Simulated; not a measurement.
**CH4AlF: molecular dynamics (part 1 of 5)**

System: CH4AlF.
Method: RHF/def2-SVP.

It belongs to a series of runs on one base structure; here: dynamics from the highest image of the converged band. Figures and captions count atoms from 1; the log counts them from 0 in places.

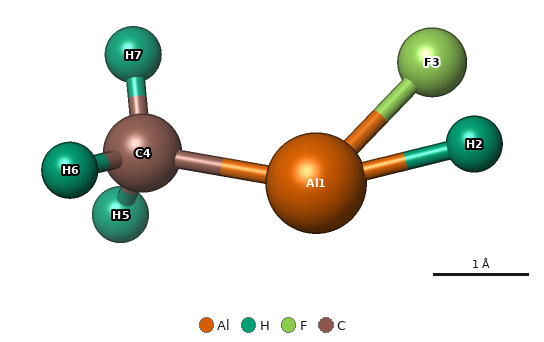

The starting structure (ball-and-stick view, seen at a tilt; atoms are numbered from 1 in the order of the input). Sticks mark near contacts. Bond lengths as drawn: Al–C 1.97 Å, Al–F 1.88 Å, Al–H 1.72 Å and C–H 1.09 to 1.10 Å.

Results in brief:

| quantity | value |
| --- | --- |
| outcome | finished |
| mean temperature over the second half | 3215 K |
| trajectory | 200 steps, 100 fs |
| ensemble | nve |
| temperature in the input | 100.0 K |
| time step | 0.5 fs |
| potential energy (last step) | −10378.7283 eV |
| mean-field energy (last step) | −10378.7283 eV |
| largest force (length of the vector) (last step) | 2.557 eV/Å |
| hardware | 1 thread of Arm Neoverse V1, 24 GiB of memory available, shared host |
| wall time | 2.1 min |
| peak memory | 0.1 GiB |

So short a trajectory is not equilibrated.

Input file:
```yaml
crystal:
  periodic: [false, false, false]
  atoms:
    - { symbol: Al, position_ang: [-0.304649, 0.166098, 0.56154] }
    - { symbol: H, position_ang: [1.304613, 0.067517, 1.150242] }
    - { symbol: F, position_ang: [1.442238, -0.20407, -0.017847] }
    - { symbol: C, position_ang: [-1.621197, 0.021727, -0.894648] }
    - { symbol: H, position_ang: [-2.137588, -0.944488, -0.867778] }
    - { symbol: H, position_ang: [-2.391257, 0.797535, -0.853344] }
    - { symbol: H, position_ang: [-1.11576, 0.09568, -1.862964] }
basis:
  gaussian: { orbitals: def2-SVP }
hamiltonian:
  xc: hf
md:
  timestep: 0.5
  n_steps: 200
  ensemble: nve
  temperature: 100.0
  initial_velocities: maxwell_boltzmann
  seed: 9489
```

Launched with:
```bash
dft run input.yaml --threads 1 --pin off --max-ram 2048MiB --backend cpu --events-out ev --progress --plain --runs-dir out
```

Log:
```
Engine: dft, aarch64-unknown-linux-gnu
Functional definition: HF
  exchange = exact_x
  correlation = 0
694 factors; integrals over basis functions are off by at most 4.0e-4 eV
mean field evaluation 1: about -10372.6359 eV, gradient 3.3e1 eV
mean field evaluation 2: about -10372.6376 eV, gradient 3.3e1 eV
mean field evaluation 4: about -10375.2359 eV, gradient 2.9e0 eV
mean field evaluation 8: about -10375.2765 eV, gradient 5.8e-2 eV
mean field -10375.27655492 eV, -381.2843807784 hartree, gradient 5.6e-5 eV, S^2 0.000000; 0 other end points of the search recorded, 0 dependent functions left out
the calculation of the forces begins
reference -10375.27655492 eV, -381.2843807784 hartree; 16, 16 occupied and 50, 50 virtual orbitals, 694 factors
md step     0: t =     0.00 fs  T =   100.0 K  F+E_penalty+E_count = -10375.27655492 eV  E_kin = 0.064630 eV  conserved = -10375.21192493 eV  (26 SCF iters)
these checks for a lower state are left out or cut short: starts, cluster_reference, orbital_swaps, neighbouring_geometries, increment
694 factors; integrals over basis functions are off by at most 4.1e-4 eV
mean field -10375.27554553 eV, -381.2843436839 hartree, gradient 2.2e-5 eV, S^2 0.000000; 0 other end points of the search recorded, 0 dependent functions left out
the calculation of the forces begins
reference -10375.27554553 eV, -381.2843436839 hartree; 16, 16 occupied and 50, 50 virtual orbitals, 694 factors
md step     1: t =     0.50 fs  T =    98.5 K  F+E_penalty+E_count = -10375.27554553 eV  E_kin = 0.063638 eV  conserved = -10375.21190705 eV  (24 SCF iters)
[... from here on the SCF iterations and repeated set-up lines of each step are left out, up to the last step ...]
md step     2: t =     1.00 fs  T =    95.4 K  F+E_penalty+E_count = -10375.27349503 eV  E_kin = 0.061633 eV  conserved = -10375.21186187 eV  (24 SCF iters)
md step     3: t =     1.50 fs  T =    91.8 K  F+E_penalty+E_count = -10375.27111557 eV  E_kin = 0.059317 eV  conserved = -10375.21179886 eV  (23 SCF iters)
md step     4: t =     2.00 fs  T =    89.2 K  F+E_penalty+E_count = -10375.26940189 eV  E_kin = 0.057671 eV  conserved = -10375.21173047 eV  (23 SCF iters)
md step     5: t =     2.50 fs  T =    89.4 K  F+E_penalty+E_count = -10375.26943903 eV  E_kin = 0.057772 eV  conserved = -10375.21166666 eV  (24 SCF iters)
md step     6: t =     3.00 fs  T =    93.8 K  F+E_penalty+E_count = -10375.27224794 eV  E_kin = 0.060637 eV  conserved = -10375.21161061 eV  (24 SCF iters)
md step     7: t =     3.50 fs  T =   104.0 K  F+E_penalty+E_count = -10375.27874225 eV  E_kin = 0.067187 eV  conserved = -10375.21155573 eV  (24 SCF iters)
md step     8: t =     4.00 fs  T =   121.2 K  F+E_penalty+E_count = -10375.28983333 eV  E_kin = 0.078346 eV  conserved = -10375.21148763 eV  (24 SCF iters)
md step     9: t =     4.50 fs  T =   147.4 K  F+E_penalty+E_count = -10375.30665859 eV  E_kin = 0.095270 eV  conserved = -10375.21138898 eV  (24 SCF iters)
md step    10: t =     5.00 fs  T =   185.1 K  F+E_penalty+E_count = -10375.33086101 eV  E_kin = 0.119616 eV  conserved = -10375.21124548 eV  (24 SCF iters)
md step    11: t =     5.50 fs  T =   237.9 K  F+E_penalty+E_count = -10375.36482747 eV  E_kin = 0.153776 eV  conserved = -10375.21105153 eV  (23 SCF iters)
md step    12: t =     6.00 fs  T =   311.0 K  F+E_penalty+E_count = -10375.41180014 eV  E_kin = 0.200986 eV  conserved = -10375.21081443 eV  (23 SCF iters)
md step    13: t =     6.50 fs  T =   410.4 K  F+E_penalty+E_count = -10375.47579673 eV  E_kin = 0.265240 eV  conserved = -10375.21055711 eV  (23 SCF iters)
md step    14: t =     7.00 fs  T =   543.1 K  F+E_penalty+E_count = -10375.56129821 eV  E_kin = 0.350979 eV  conserved = -10375.21031904 eV  (23 SCF iters)
md step    15: t =     7.50 fs  T =   715.7 K  F+E_penalty+E_count = -10375.67269012 eV  E_kin = 0.462537 eV  conserved = -10375.21015316 eV  (23 SCF iters)
md step    16: t =     8.00 fs  T =   933.6 K  F+E_penalty+E_count = -10375.81349779 eV  E_kin = 0.603381 eV  conserved = -10375.21011639 eV  (22 SCF iters)
md step    17: t =     8.50 fs  T =  1199.6 K  F+E_penalty+E_count = -10375.98554417 eV  E_kin = 0.775292 eV  conserved = -10375.21025266 eV  (22 SCF iters)
md step    18: t =     9.00 fs  T =  1512.7 K  F+E_penalty+E_count = -10376.18825947 eV  E_kin = 0.977684 eV  conserved = -10375.21057499 eV  (22 SCF iters)
md step    19: t =     9.50 fs  T =  1868.1 K  F+E_penalty+E_count = -10376.41839880 eV  E_kin = 1.207343 eV  conserved = -10375.21105623 eV  (22 SCF iters)
md step    20: t =    10.00 fs  T =  2257.0 K  F+E_penalty+E_count = -10376.67031101 eV  E_kin = 1.458672 eV  conserved = -10375.21163950 eV  (22 SCF iters)
md step    21: t =    10.50 fs  T =  2668.1 K  F+E_penalty+E_count = -10376.93665449 eV  E_kin = 1.724390 eV  conserved = -10375.21226406 eV  (22 SCF iters)
md step    22: t =    11.00 fs  T =  3088.9 K  F+E_penalty+E_count = -10377.20923725 eV  E_kin = 1.996346 eV  conserved = -10375.21289150 eV  (25 SCF iters)
md step    23: t =    11.50 fs  T =  3506.3 K  F+E_penalty+E_count = -10377.47963744 eV  E_kin = 2.266125 eV  conserved = -10375.21351211 eV  (22 SCF iters)
md step    24: t =    12.00 fs  T =  3907.4 K  F+E_penalty+E_count = -10377.73948998 eV  E_kin = 2.525364 eV  conserved = -10375.21412602 eV  (22 SCF iters)
md step    25: t =    12.50 fs  T =  4279.6 K  F+E_penalty+E_count = -10377.98062234 eV  E_kin = 2.765904 eV  conserved = -10375.21471789 eV  (21 SCF iters)
md step    26: t =    13.00 fs  T =  4611.0 K  F+E_penalty+E_count = -10378.19532519 eV  E_kin = 2.980079 eV  conserved = -10375.21524629 eV  (22 SCF iters)
md step    27: t =    13.50 fs  T =  4891.3 K  F+E_penalty+E_count = -10378.37688912 eV  E_kin = 3.161233 eV  conserved = -10375.21565628 eV  (22 SCF iters)
md step    28: t =    14.00 fs  T =  5112.8 K  F+E_penalty+E_count = -10378.52027923 eV  E_kin = 3.304377 eV  conserved = -10375.21590210 eV  (23 SCF iters)
md step    29: t =    14.50 fs  T =  5271.1 K  F+E_penalty+E_count = -10378.62268684 eV  E_kin = 3.406723 eV  conserved = -10375.21596355 eV  (23 SCF iters)
md step    30: t =    15.00 fs  T =  5365.8 K  F+E_penalty+E_count = -10378.68375599 eV  E_kin = 3.467905 eV  conserved = -10375.21585050 eV  (23 SCF iters)
md step    31: t =    15.50 fs  T =  5399.7 K  F+E_penalty+E_count = -10378.70543164 eV  E_kin = 3.489833 eV  conserved = -10375.21559853 eV  (23 SCF iters)
md step    32: t =    16.00 fs  T =  5378.7 K  F+E_penalty+E_count = -10378.69149368 eV  E_kin = 3.476242 eV  conserved = -10375.21525183 eV  (23 SCF iters)
md step    33: t =    16.50 fs  T =  5310.3 K  F+E_penalty+E_count = -10378.64693411 eV  E_kin = 3.432074 eV  conserved = -10375.21485990 eV  (23 SCF iters)
md step    34: t =    17.00 fs  T =  5203.2 K  F+E_penalty+E_count = -10378.57729054 eV  E_kin = 3.362825 eV  conserved = -10375.21446543 eV  (23 SCF iters)
md step    35: t =    17.50 fs  T =  5065.7 K  F+E_penalty+E_count = -10378.48805605 eV  E_kin = 3.273955 eV  conserved = -10375.21410090 eV  (23 SCF iters)
md step    36: t =    18.00 fs  T =  4905.5 K  F+E_penalty+E_count = -10378.38422263 eV  E_kin = 3.170435 eV  conserved = -10375.21378730 eV  (22 SCF iters)
md step    37: t =    18.50 fs  T =  4729.2 K  F+E_penalty+E_count = -10378.26998799 eV  E_kin = 3.056453 eV  conserved = -10375.21353455 eV  (22 SCF iters)
md step    38: t =    19.00 fs  T =  4541.7 K  F+E_penalty+E_count = -10378.14863086 eV  E_kin = 2.935289 eV  conserved = -10375.21334186 eV  (22 SCF iters)
md step    39: t =    19.50 fs  T =  4346.8 K  F+E_penalty+E_count = -10378.02254483 eV  E_kin = 2.809346 eV  conserved = -10375.21319903 eV  (22 SCF iters)
md step    40: t =    20.00 fs  T =  4147.2 K  F+E_penalty+E_count = -10377.89340550 eV  E_kin = 2.680315 eV  conserved = -10375.21309067 eV  (22 SCF iters)
md step    41: t =    20.50 fs  T =  3944.6 K  F+E_penalty+E_count = -10377.76242324 eV  E_kin = 2.549425 eV  conserved = -10375.21299870 eV  (22 SCF iters)
md step    42: t =    21.00 fs  T =  3740.9 K  F+E_penalty+E_count = -10377.63062933 eV  E_kin = 2.417723 eV  conserved = -10375.21290671 eV  (22 SCF iters)
md step    43: t =    21.50 fs  T =  3537.6 K  F+E_penalty+E_count = -10377.49913054 eV  E_kin = 2.286327 eV  conserved = -10375.21280394 eV  (22 SCF iters)
md step    44: t =    22.00 fs  T =  3336.8 K  F+E_penalty+E_count = -10377.36927404 eV  E_kin = 2.156587 eV  conserved = -10375.21268721 eV  (22 SCF iters)
md step    45: t =    22.50 fs  T =  3141.2 K  F+E_penalty+E_count = -10377.24268912 eV  E_kin = 2.030128 eV  conserved = -10375.21256120 eV  (25 SCF iters)
md step    46: t =    23.00 fs  T =  2953.4 K  F+E_penalty+E_count = -10377.12120806 eV  E_kin = 1.908772 eV  conserved = -10375.21243565 eV  (22 SCF iters)
md step    47: t =    23.50 fs  T =  2776.4 K  F+E_penalty+E_count = -10377.00671132 eV  E_kin = 1.794391 eV  conserved = -10375.21232040 eV  (22 SCF iters)
md step    48: t =    24.00 fs  T =  2612.9 K  F+E_penalty+E_count = -10376.90097038 eV  E_kin = 1.688749 eV  conserved = -10375.21222127 eV  (23 SCF iters)
md step    49: t =    24.50 fs  T =  2465.4 K  F+E_penalty+E_count = -10376.80555488 eV  E_kin = 1.593417 eV  conserved = -10375.21213812 eV  (23 SCF iters)
md step    50: t =    25.00 fs  T =  2336.0 K  F+E_penalty+E_count = -10376.72183415 eV  E_kin = 1.509768 eV  conserved = -10375.21206609 eV  (23 SCF iters)
md step    51: t =    25.50 fs  T =  2226.6 K  F+E_penalty+E_count = -10376.65105214 eV  E_kin = 1.439052 eV  conserved = -10375.21199974 eV  (23 SCF iters)
md step    52: t =    26.00 fs  T =  2139.1 K  F+E_penalty+E_count = -10376.59442027 eV  E_kin = 1.382477 eV  conserved = -10375.21194315 eV  (23 SCF iters)
md step    53: t =    26.50 fs  T =  2075.3 K  F+E_penalty+E_count = -10376.55312563 eV  E_kin = 1.341236 eV  conserved = -10375.21188947 eV  (23 SCF iters)
md step    54: t =    27.00 fs  T =  2036.9 K  F+E_penalty+E_count = -10376.52829846 eV  E_kin = 1.316442 eV  conserved = -10375.21185605 eV  (23 SCF iters)
md step    55: t =    27.50 fs  T =  2025.3 K  F+E_penalty+E_count = -10376.52081684 eV  E_kin = 1.308957 eV  conserved = -10375.21185934 eV  (23 SCF iters)
md step    56: t =    28.00 fs  T =  2041.1 K  F+E_penalty+E_count = -10376.53106425 eV  E_kin = 1.319146 eV  conserved = -10375.21191812 eV  (22 SCF iters)
md step    57: t =    28.50 fs  T =  2083.5 K  F+E_penalty+E_count = -10376.55864089 eV  E_kin = 1.346593 eV  conserved = -10375.21204766 eV  (23 SCF iters)
md step    58: t =    29.00 fs  T =  2150.4 K  F+E_penalty+E_count = -10376.60208700 eV  E_kin = 1.389809 eV  conserved = -10375.21227845 eV  (23 SCF iters)
md step    59: t =    29.50 fs  T =  2237.2 K  F+E_penalty+E_count = -10376.65854865 eV  E_kin = 1.445916 eV  conserved = -10375.21263301 eV  (23 SCF iters)
md step    60: t =    30.00 fs  T =  2336.8 K  F+E_penalty+E_count = -10376.72343739 eV  E_kin = 1.510288 eV  conserved = -10375.21314921 eV  (22 SCF iters)
md step    61: t =    30.50 fs  T =  2438.6 K  F+E_penalty+E_count = -10376.78995897 eV  E_kin = 1.576080 eV  conserved = -10375.21387854 eV  (22 SCF iters)
md step    62: t =    31.00 fs  T =  2527.7 K  F+E_penalty+E_count = -10376.84852830 eV  E_kin = 1.633651 eV  conserved = -10375.21487747 eV  (23 SCF iters)
md step    63: t =    31.50 fs  T =  2584.0 K  F+E_penalty+E_count = -10376.88623637 eV  E_kin = 1.670066 eV  conserved = -10375.21617072 eV  (23 SCF iters)
md step    64: t =    32.00 fs  T =  2582.9 K  F+E_penalty+E_count = -10376.88696662 eV  E_kin = 1.669306 eV  conserved = -10375.21766045 eV  (22 SCF iters)
md step    65: t =    32.50 fs  T =  2498.1 K  F+E_penalty+E_count = -10376.83349623 eV  E_kin = 1.614519 eV  conserved = -10375.21897706 eV  (23 SCF iters)
md step    66: t =    33.00 fs  T =  2312.0 K  F+E_penalty+E_count = -10376.71362029 eV  E_kin = 1.494275 eV  conserved = -10375.21934550 eV  (23 SCF iters)
md step    67: t =    33.50 fs  T =  2033.3 K  F+E_penalty+E_count = -10376.53179465 eV  E_kin = 1.314092 eV  conserved = -10375.21770247 eV  (26 SCF iters)
md step    68: t =    34.00 fs  T =  1718.1 K  F+E_penalty+E_count = -10376.32379414 eV  E_kin = 1.110402 eV  conserved = -10375.21339178 eV  (23 SCF iters)
md step    69: t =    34.50 fs  T =  1479.2 K  F+E_penalty+E_count = -10376.16347577 eV  E_kin = 0.956012 eV  conserved = -10375.20746349 eV  (23 SCF iters)
md step    70: t =    35.00 fs  T =  1455.3 K  F+E_penalty+E_count = -10376.14383210 eV  E_kin = 0.940541 eV  conserved = -10375.20329121 eV  (24 SCF iters)
md step    71: t =    35.50 fs  T =  1737.0 K  F+E_penalty+E_count = -10376.32701483 eV  E_kin = 1.122638 eV  conserved = -10375.20437688 eV  (25 SCF iters)
md step    72: t =    36.00 fs  T =  2298.4 K  F+E_penalty+E_count = -10376.69609334 eV  E_kin = 1.485486 eV  conserved = -10375.21060724 eV  (24 SCF iters)
md step    73: t =    36.50 fs  T =  3000.9 K  F+E_penalty+E_count = -10377.15762417 eV  E_kin = 1.939468 eV  conserved = -10375.21815588 eV  (24 SCF iters)
md step    74: t =    37.00 fs  T =  3670.2 K  F+E_penalty+E_count = -10377.59531632 eV  E_kin = 2.372022 eV  conserved = -10375.22329433 eV  (22 SCF iters)
md step    75: t =    37.50 fs  T =  4176.8 K  F+E_penalty+E_count = -10377.92433034 eV  E_kin = 2.699473 eV  conserved = -10375.22485724 eV  (22 SCF iters)
md step    76: t =    38.00 fs  T =  4467.1 K  F+E_penalty+E_count = -10378.11083008 eV  E_kin = 2.887118 eV  conserved = -10375.22371205 eV  (21 SCF iters)
md step    77: t =    38.50 fs  T =  4549.6 K  F+E_penalty+E_count = -10378.16172149 eV  E_kin = 2.940412 eV  conserved = -10375.22130993 eV  (22 SCF iters)
md step    78: t =    39.00 fs  T =  4465.2 K  F+E_penalty+E_count = -10378.10460886 eV  E_kin = 2.885856 eV  conserved = -10375.21875308 eV  (22 SCF iters)
md step    79: t =    39.50 fs  T =  4263.0 K  F+E_penalty+E_count = -10377.97172542 eV  E_kin = 2.755150 eV  conserved = -10375.21657559 eV  (22 SCF iters)
md step    80: t =    40.00 fs  T =  3986.8 K  F+E_penalty+E_count = -10377.79157038 eV  E_kin = 2.576661 eV  conserved = -10375.21490987 eV  (22 SCF iters)
md step    81: t =    40.50 fs  T =  3671.1 K  F+E_penalty+E_count = -10377.58634093 eV  E_kin = 2.372638 eV  conserved = -10375.21370314 eV  (22 SCF iters)
md step    82: t =    41.00 fs  T =  3341.2 K  F+E_penalty+E_count = -10377.37224075 eV  E_kin = 2.159391 eV  conserved = -10375.21285000 eV  (22 SCF iters)
md step    83: t =    41.50 fs  T =  3014.8 K  F+E_penalty+E_count = -10377.16073568 eV  E_kin = 1.948485 eV  conserved = -10375.21225067 eV  (22 SCF iters)
md step    84: t =    42.00 fs  T =  2704.7 K  F+E_penalty+E_count = -10376.95986362 eV  E_kin = 1.748037 eV  conserved = -10375.21182639 eV  (22 SCF iters)
md step    85: t =    42.50 fs  T =  2419.6 K  F+E_penalty+E_count = -10376.77529857 eV  E_kin = 1.563776 eV  conserved = -10375.21152214 eV  (22 SCF iters)
md step    86: t =    43.00 fs  T =  2165.9 K  F+E_penalty+E_count = -10376.61109927 eV  E_kin = 1.399796 eV  conserved = -10375.21130375 eV  (22 SCF iters)
md step    87: t =    43.50 fs  T =  1948.0 K  F+E_penalty+E_count = -10376.47016646 eV  E_kin = 1.259014 eV  conserved = -10375.21115286 eV  (22 SCF iters)
md step    88: t =    44.00 fs  T =  1769.2 K  F+E_penalty+E_count = -10376.35447614 eV  E_kin = 1.143416 eV  conserved = -10375.21105983 eV  (23 SCF iters)
md step    89: t =    44.50 fs  T =  1631.1 K  F+E_penalty+E_count = -10376.26518912 eV  E_kin = 1.054170 eV  conserved = -10375.21101947 eV  (23 SCF iters)
md step    90: t =    45.00 fs  T =  1534.4 K  F+E_penalty+E_count = -10376.20272779 eV  E_kin = 0.991706 eV  conserved = -10375.21102208 eV  (23 SCF iters)
md step    91: t =    45.50 fs  T =  1479.0 K  F+E_penalty+E_count = -10376.16690723 eV  E_kin = 0.955853 eV  conserved = -10375.21105444 eV  (28 SCF iters)
md step    92: t =    46.00 fs  T =  1463.8 K  F+E_penalty+E_count = -10376.15713334 eV  E_kin = 0.946033 eV  conserved = -10375.21110059 eV  (23 SCF iters)
md step    93: t =    46.50 fs  T =  1487.7 K  F+E_penalty+E_count = -10376.17264652 eV  E_kin = 0.961501 eV  conserved = -10375.21114598 eV  (22 SCF iters)
md step    94: t =    47.00 fs  T =  1549.7 K  F+E_penalty+E_count = -10376.21275031 eV  E_kin = 1.001570 eV  conserved = -10375.21117995 eV  (21 SCF iters)
md step    95: t =    47.50 fs  T =  1649.0 K  F+E_penalty+E_count = -10376.27697118 eV  E_kin = 1.065772 eV  conserved = -10375.21119916 eV  (22 SCF iters)
md step    96: t =    48.00 fs  T =  1785.4 K  F+E_penalty+E_count = -10376.36510967 eV  E_kin = 1.153903 eV  conserved = -10375.21120716 eV  (21 SCF iters)
md step    97: t =    48.50 fs  T =  1958.8 K  F+E_penalty+E_count = -10376.47718249 eV  E_kin = 1.265970 eV  conserved = -10375.21121294 eV  (22 SCF iters)
md step    98: t =    49.00 fs  T =  2169.3 K  F+E_penalty+E_count = -10376.61327866 eV  E_kin = 1.402050 eV  conserved = -10375.21122858 eV  (22 SCF iters)
md step    99: t =    49.50 fs  T =  2417.0 K  F+E_penalty+E_count = -10376.77336678 eV  E_kin = 1.562099 eV  conserved = -10375.21126743 eV  (22 SCF iters)
md step   100: t =    50.00 fs  T =  2701.1 K  F+E_penalty+E_count = -10376.95708656 eV  E_kin = 1.745743 eV  conserved = -10375.21134313 eV  (22 SCF iters)
md step   101: t =    50.50 fs  T =  3020.4 K  F+E_penalty+E_count = -10377.16354162 eV  E_kin = 1.952072 eV  conserved = -10375.21147009 eV  (22 SCF iters)
md step   102: t =    51.00 fs  T =  3372.2 K  F+E_penalty+E_count = -10377.39108800 eV  E_kin = 2.179421 eV  conserved = -10375.21166685 eV  (22 SCF iters)
md step   103: t =    51.50 fs  T =  3752.3 K  F+E_penalty+E_count = -10377.63708283 eV  E_kin = 2.425124 eV  conserved = -10375.21195890 eV  (22 SCF iters)
md step   104: t =    52.00 fs  T =  4154.7 K  F+E_penalty+E_count = -10377.89754047 eV  E_kin = 2.685156 eV  conserved = -10375.21238402 eV  (22 SCF iters)
md step   105: t =    52.50 fs  T =  4570.0 K  F+E_penalty+E_count = -10378.16662138 eV  E_kin = 2.953622 eV  conserved = -10375.21299940 eV  (22 SCF iters)
md step   106: t =    53.00 fs  T =  4985.3 K  F+E_penalty+E_count = -10378.43586560 eV  E_kin = 3.221975 eV  conserved = -10375.21389018 eV  (22 SCF iters)
md step   107: t =    53.50 fs  T =  5381.2 K  F+E_penalty+E_count = -10378.69306825 eV  E_kin = 3.477896 eV  conserved = -10375.21517184 eV  (22 SCF iters)
md step   108: t =    54.00 fs  T =  5730.7 K  F+E_penalty+E_count = -10378.92075597 eV  E_kin = 3.703767 eV  conserved = -10375.21698902 eV  (22 SCF iters)
md step   109: t =    54.50 fs  T =  5995.6 K  F+E_penalty+E_count = -10379.09442248 eV  E_kin = 3.874960 eV  conserved = -10375.21946286 eV  (22 SCF iters)
md step   110: t =    55.00 fs  T =  6125.5 K  F+E_penalty+E_count = -10379.18140575 eV  E_kin = 3.958890 eV  conserved = -10375.22251564 eV  (22 SCF iters)
```
